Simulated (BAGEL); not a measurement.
# C2H5NS (SMILES [H]/N=C(/C)S) at 6 levels

Aim: a comparison of 6 runs (HF/STO-3G, HF/3-21G, B3LYP/STO-3G, B3LYP/6-31G*, PBE0/def2-SVP, B3LYP/def2-TZVP) of C2H5NS. 

Program for the calculation: BAGEL 1.2.2.

1 further run of the same task is left out (it didn't finish).

## Step 1: The molecule

The species is C2H5NS (9 atoms), meant as a singlet with charge 0. As SMILES, `[H]/N=C(/C)S`. Geometry: relaxed at PBE0-D4/def2-TZVP. This is one conformer, not always the lowest.

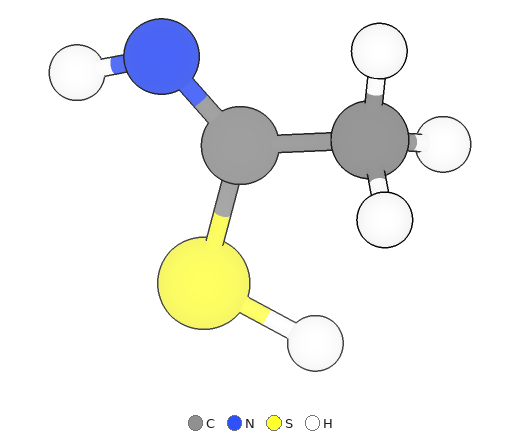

Viewed from a chosen angle; carbon grey, nitrogen blue, sulfur yellow, hydrogen white.

## Step 2: The energy at HF/STO-3G (run 1)

File calc.json:

```json
{ "bagel": [

{
  "title": "molecule",
  "basis": "sto-3g",
  "df_basis": "qzvpp-jkfit",
  "angstrom": true,
  "geometry": [
    { "atom": "C", "xyz": [       0.539700,       0.823300,      -0.338400 ] },
    { "atom": "C", "xyz": [      -0.043800,      -0.522700,      -0.054500 ] },
    { "atom": "N", "xyz": [       0.371500,      -1.552400,      -0.654500 ] },
    { "atom": "S", "xyz": [      -1.341500,      -0.591100,       1.162800 ] },
    { "atom": "H", "xyz": [       0.969200,       1.255300,       0.568800 ] },
    { "atom": "H", "xyz": [      -0.231300,       1.507700,      -0.700900 ] },
    { "atom": "H", "xyz": [       1.316700,       0.718700,      -1.094000 ] },
    { "atom": "H", "xyz": [      -0.111800,      -2.401800,      -0.366400 ] },
    { "atom": "H", "xyz": [      -1.380200,       0.716700,       1.459800 ] }
  ]
},

{ "title": "hf", "df": false },

{ "title": "print", "file": "orbitals.molden", "orbitals": true }

]}
```

Command:

```bash
$ BAGEL_NUM_THREADS=1 BAGEL calc.json > calc.out
```

The program printed:

```text
* using 1 threads per process

  ===============================================================
  ===============================================================

  *** Geometry ***

  { "atom" : "C", "xyz" : [      1.019885,      1.555812,     -0.639483 ] },
  { "atom" : "C", "xyz" : [     -0.082770,     -0.987760,     -0.102990 ] },
  { "atom" : "N", "xyz" : [      0.702033,     -2.933611,     -1.236826 ] },
  { "atom" : "S", "xyz" : [     -2.535068,     -1.117017,      2.197374 ] },
  { "atom" : "H", "xyz" : [      1.831523,      2.372173,      1.074876 ] },
  { "atom" : "H", "xyz" : [     -0.437094,      2.849140,     -1.324509 ] },
  { "atom" : "H", "xyz" : [      2.488202,      1.358146,     -2.067360 ] },
  { "atom" : "H", "xyz" : [     -0.211271,     -4.538744,     -0.692396 ] },
  { "atom" : "H", "xyz" : [     -2.608200,      1.354367,      2.758622 ] },

  Number of auxiliary basis functions:      445

  Since a DF basis is specified, we compute 2- and 3-index integrals:
    o Being stored without compression. Storage requirement is 0.003 GB

  Number of basis functions:       29
  Number of electrons      :       40

    * METHOD: MOLECULE                             0.10

  *** RHF ***

  === Nuclear Repulsion ===
   154.7656820741

      * DIIS with orbital gradients will be used.

  === RHF iteration (sto-3g) ===
      0       -524.23839443          0.02851186           0.05
      1       -524.56263360          0.00817944           0.04
      2       -524.58942496          0.00361778           0.04
      3       -524.59376834          0.00098560           0.04
      4       -524.59418474          0.00032388           0.04
      5       -524.59426335          0.00008680           0.04
      6       -524.59426902          0.00001762           0.04
      7       -524.59426923          0.00000379           0.04
      8       -524.59426924          0.00000093           0.04
      9       -524.59426924          0.00000035           0.04
     10       -524.59426924          0.00000009           0.04
     11       -524.59426924          0.00000003           0.04
     12       -524.59426924          0.00000001           0.03
    * SCF iteration converged.

    * Permanent dipole moment:
           (    0.336384,    -0.567590,    -0.432108) a.u.

    * METHOD: HF                                   0.59

    * METHOD: PRINT                                0.00

  ===============================================================
```

Run time: 0.98 s. Hardware: 1 thread of Intel Xeon 6975P-C (Granite Rapids), shared host; peak memory 0.079 GiB.

## Step 3: The energy at HF/3-21G (run 2)

File input.json:

```json
{ "bagel": [

{
  "title": "molecule",
  "basis": "3-21g",
  "df_basis": "qzvpp-jkfit",
  "angstrom": "false",
  "geometry": [
    { "atom": "C", "xyz": [     1.01988519,     1.55581152,    -0.63948332 ] },
    { "atom": "C", "xyz": [    -0.08277000,    -0.98775985,    -0.10299007 ] },
    { "atom": "N", "xyz": [     0.70203326,    -2.93361084,    -1.23682575 ] },
    { "atom": "S", "xyz": [    -2.53506760,    -1.11701711,     2.19737354 ] },
    { "atom": "H", "xyz": [     1.83152256,     2.37217320,     1.07487622 ] },
    { "atom": "H", "xyz": [    -0.43709365,     2.84914008,    -1.32450904 ] },
    { "atom": "H", "xyz": [     2.48820239,     1.35814617,    -2.06736038 ] },
    { "atom": "H", "xyz": [    -0.21127138,    -4.53874421,    -0.69239565 ] },
    { "atom": "H", "xyz": [    -2.60820000,     1.35436671,     2.75862220 ] }
  ]
},

{
  "title": "hf",
  "df": "false"
},

{
  "title": "print",
  "file": "orbitals.molden",
  "orbitals": "true"
}

]}
```

Command:

```bash
$ BAGEL_NUM_THREADS=1 BAGEL input.json > input.out
```

The program printed:

```text
* using 1 threads per process

  ===============================================================
  ===============================================================

  *** Geometry ***

  { "atom" : "C", "xyz" : [      1.019885,      1.555812,     -0.639483 ] },
  { "atom" : "C", "xyz" : [     -0.082770,     -0.987760,     -0.102990 ] },
  { "atom" : "N", "xyz" : [      0.702033,     -2.933611,     -1.236826 ] },
  { "atom" : "S", "xyz" : [     -2.535068,     -1.117017,      2.197374 ] },
  { "atom" : "H", "xyz" : [      1.831523,      2.372173,      1.074876 ] },
  { "atom" : "H", "xyz" : [     -0.437094,      2.849140,     -1.324509 ] },
  { "atom" : "H", "xyz" : [      2.488202,      1.358146,     -2.067360 ] },
  { "atom" : "H", "xyz" : [     -0.211271,     -4.538744,     -0.692396 ] },
  { "atom" : "H", "xyz" : [     -2.608200,      1.354367,      2.758622 ] },

  Number of auxiliary basis functions:      445

  Since a DF basis is specified, we compute 2- and 3-index integrals:
    o Being stored without compression. Storage requirement is 0.009 GB

  Number of basis functions:       50
  Number of electrons      :       40

    * METHOD: MOLECULE                             0.10

  *** RHF ***

  === Nuclear Repulsion ===
   154.7656819918

      * DIIS with orbital gradients will be used.

  === RHF iteration (3-21g) ===
      0       -518.75032389          0.05733713           0.05
      1       -525.82993802          0.08680301           0.05
      2       -527.61955709          0.02697023           0.05
      3       -527.85203041          0.00796230           0.05
      4       -527.87371707          0.00245046           0.05
      5       -527.87687164          0.00115222           0.05
      6       -527.87746285          0.00041144           0.05
      7       -527.87758450          0.00010859           0.05
      8       -527.87759164          0.00003499           0.05
      9       -527.87759224          0.00001467           0.05
     10       -527.87759233          0.00000280           0.05
     11       -527.87759233          0.00000125           0.05
     12       -527.87759233          0.00000054           0.05
     13       -527.87759233          0.00000027           0.04
     14       -527.87759233          0.00000009           0.04
     15       -527.87759233          0.00000003           0.04
     16       -527.87759233          0.00000001           0.04
     17       -527.87759233          0.00000000           0.04
    * SCF iteration converged.

    * Permanent dipole moment:
           (    0.156167,    -0.796300,    -0.306661) a.u.

    * METHOD: HF                                   0.91

    * METHOD: PRINT                                0.00

  ===============================================================
```

Wall time 1.3 s (1 thread of Intel Xeon 6975P-C (Granite Rapids), shared host); peak memory 0.079 GiB.

Runs 3 to 5 aren't shown in full; the table further down has their settings and results.

## Step 4: The energy at B3LYP/def2-TZVP (density fitting with qzvpp-jkfit) (run 6)

File input.json:

```json
{ "bagel" : [

{
  "title" : "molecule",
  "basis" : "def2-tzvp.json",
  "df_basis" : "qzvpp-jkfit",
  "angstrom" : "true",
  "geometry" : [
    { "atom" : "C", "xyz" : [       0.539700,       0.823300,      -0.338400 ] },
    { "atom" : "C", "xyz" : [      -0.043800,      -0.522700,      -0.054500 ] },
    { "atom" : "N", "xyz" : [       0.371500,      -1.552400,      -0.654500 ] },
    { "atom" : "S", "xyz" : [      -1.341500,      -0.591100,       1.162800 ] },
    { "atom" : "H", "xyz" : [       0.969200,       1.255300,       0.568800 ] },
    { "atom" : "H", "xyz" : [      -0.231300,       1.507700,      -0.700900 ] },
    { "atom" : "H", "xyz" : [       1.316700,       0.718700,      -1.094000 ] },
    { "atom" : "H", "xyz" : [      -0.111800,      -2.401800,      -0.366400 ] },
    { "atom" : "H", "xyz" : [      -1.380200,       0.716700,       1.459800 ] }
  ]
},

{ "title" : "ks", "xc_func" : "b3lyp" },

{ "title" : "print", "file" : "orbitals.molden", "orbitals" : "true" }

]}
```

The basis set def2-TZVP is read from a file made from the Basis Set Exchange's data (not shown).

Command:

```bash
$ BAGEL_NUM_THREADS=1 BAGEL input.json > input.out
```

The program printed:

```text
* using 1 threads per process

  ===============================================================
  ===============================================================

  *** Geometry ***

  { "atom" : "C", "xyz" : [      1.019885,      1.555812,     -0.639483 ] },
  { "atom" : "C", "xyz" : [     -0.082770,     -0.987760,     -0.102990 ] },
  { "atom" : "N", "xyz" : [      0.702033,     -2.933611,     -1.236826 ] },
  { "atom" : "S", "xyz" : [     -2.535068,     -1.117017,      2.197374 ] },
  { "atom" : "H", "xyz" : [      1.831523,      2.372173,      1.074876 ] },
  { "atom" : "H", "xyz" : [     -0.437094,      2.849140,     -1.324509 ] },
  { "atom" : "H", "xyz" : [      2.488202,      1.358146,     -2.067360 ] },
  { "atom" : "H", "xyz" : [     -0.211271,     -4.538744,     -0.692396 ] },
  { "atom" : "H", "xyz" : [     -2.608200,      1.354367,      2.758622 ] },

  Number of auxiliary basis functions:      445

  Since a DF basis is specified, we compute 2- and 3-index integrals:
    o Being stored without compression. Storage requirement is 0.091 GB

  Number of basis functions:      160
  Number of electrons      :       40

    * METHOD: MOLECULE                             0.26

  *** Kohn-Sham DFT ***

    * Removing 16780 points whose weight is below 1.00e-10
    * Grid points: 117374

  === Nuclear Repulsion ===
   154.7656820741

       - DIIS with orbital gradients will be used.

  === KS iteration (b3lyp / def2-tzvp.json) ===
      0       -401.44188859          0.15339821           0.68
      1       -334.46505897          0.17880794           0.61
      2       -310.20251588          0.14378863           0.60
      3       -504.59318939          0.13155966           0.66
      4       -525.80270193          0.05866498           0.62
      5       -531.36284706          0.03159399           0.64
      6       -531.86299612          0.02138509           0.60
      7       -532.21125652          0.00647354           0.62
      8       -532.23347838          0.00304877           0.62
      9       -532.23424817          0.00231814           0.62
     10       -532.23957540          0.00036747           0.62
     11       -532.23971339          0.00008014           0.61
     12       -532.23971735          0.00001703           0.60
     13       -532.23971749          0.00001024           0.61
     14       -532.23971755          0.00000480           0.61
     15       -532.23971756          0.00000192           0.59
     16       -532.23971756          0.00000023           0.60
     17       -532.23971756          0.00000009           0.61
     18       -532.23971756          0.00000004           0.59
     19       -532.23971756          0.00000001           0.58
    * SCF iteration converged.

    * Permanent dipole moment:
           (    0.249720,    -0.682573,    -0.372888) a.u.

    * METHOD: KS                                  13.13

    * METHOD: PRINT                                0.02

  ===============================================================
```

It took 14 s on 1 thread of Intel Xeon 6975P-C (Granite Rapids), shared host; peak memory 0.83 GiB.

## Step 5: All runs side by side

```
run                                                                 level  integral approximation      task  energy (Eh)  dipole moment (D)  wall time
  1                                                             HF/STO-3G                    none    energy  -524.594269               2.00     0.98 s
  2                                                              HF/3-21G                    none    energy  -527.877592               2.20      1.3 s
  3                       B3LYP/STO-3G (density fitting with qzvpp-jkfit)             qzvpp-jkfit  gradient  -526.042452               2.08        6 s
  4  B3LYP/6-31G* (density fitting with qzvpp-jkfit, spherical functions)             qzvpp-jkfit  gradient  -532.140346               2.01      9.6 s
  5                      PBE0/def2-SVP (density fitting with qzvpp-jkfit)             qzvpp-jkfit  gradient  -531.629512               2.05       11 s
  6                    B3LYP/def2-TZVP (density fitting with qzvpp-jkfit)             qzvpp-jkfit    energy  -532.239718               2.08       14 s
```

## Step 6: Results

| quantity | value |
| --- | --- |
| run 6: total energy | -532.23972 Eh |
| run 6: dipole moment | 2.08 D |
| run 6: HOMO energy | -7.13 eV |
| run 6: LUMO energy | -0.36 eV |
| run 6: HOMO–LUMO gap | 6.78 eV |

**Reading.** The dipole moment (its size) runs from 2.00 D (HF/STO-3G) to 2.20 D (HF/3-21G). Over runs 1, 2, 6 the HOMO–LUMO gap runs from 6.78 eV (B3LYP/def2-TZVP) to 15.74 eV (HF/STO-3G). The two ends differ in method and basis. Totals of different functionals can't be ranked against each other. In runs 1, 3 the basis is minimal, so the values are rough. All runs together took 43 s, the longest 14 s.
